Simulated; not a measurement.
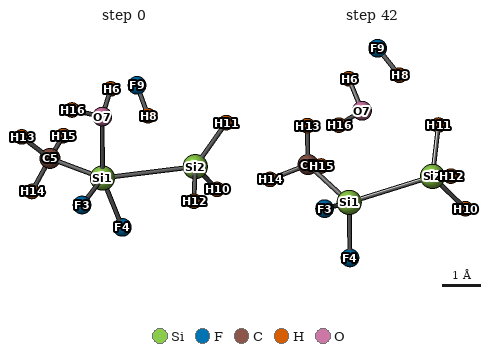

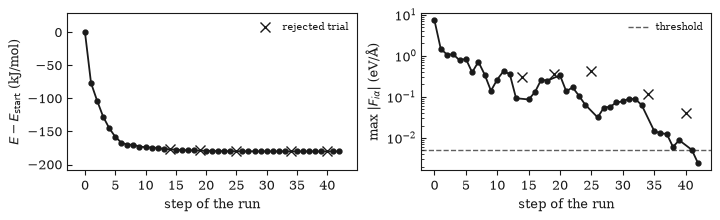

First and last geometry of a relaxation of CH9F3OSi2 (started from a transition state, displaced along its imaginary mode), with the history of the run. The picture is a ball-and-stick view, seen from a free direction.

Method: RKS PBE0-D4/def2-TZVP. Set-up: force threshold 0.005 eV/Å; at most 200 steps.

Q: Read the history and describe the run.

A: It converged. The atom that moves furthest after the best rigid fit is H11 (1.35 Å). Largest moves by element: H 1.35 Å, F 1.01 Å, Si 0.71 Å, O 0.47 Å, C 0.40 Å. Some distances before and after: Si1–O7 1.967 → 2.998 Å, Si2–H8 1.992 → 2.915 Å, Si1–Si2 2.511 → 2.347 Å, H6–O7 1.055 → 0.962 Å. Bonds break: Si1–O7 (1.97 → 3.00 Å). Among the angles between lasting bonds that change: Si2–Si1–F4 75.5° → 107.1°, Si1–Si2–H12 81.9° → 113.1°, Si1–Si2–H11 129.1° → 110.1°. The energy falls by 180.1 kJ/mol in 37 accepted moves (42 points after the start). Largest force component: 7.3 eV/Å at the start, 0.0024 eV/Å at the end. The line search rejected the trial steps at points 14, 19, 25, 34, 40 of the run, counted from 0.

Run time: the PBE0-D4/def2-TZVP run behind this (16 atoms in its input) took 73 s of wall time on one NVIDIA H100 GPU, with 4 threads of AMD EPYC 7R13. The command was `dft run in.yaml --threads 4 --pin off --events-out ev --progress --plain --max-ram 46080MiB --backend cuda --devices 0, --max-vram 37GiB`. The host and GPU were shared with other jobs. The program was a development build.
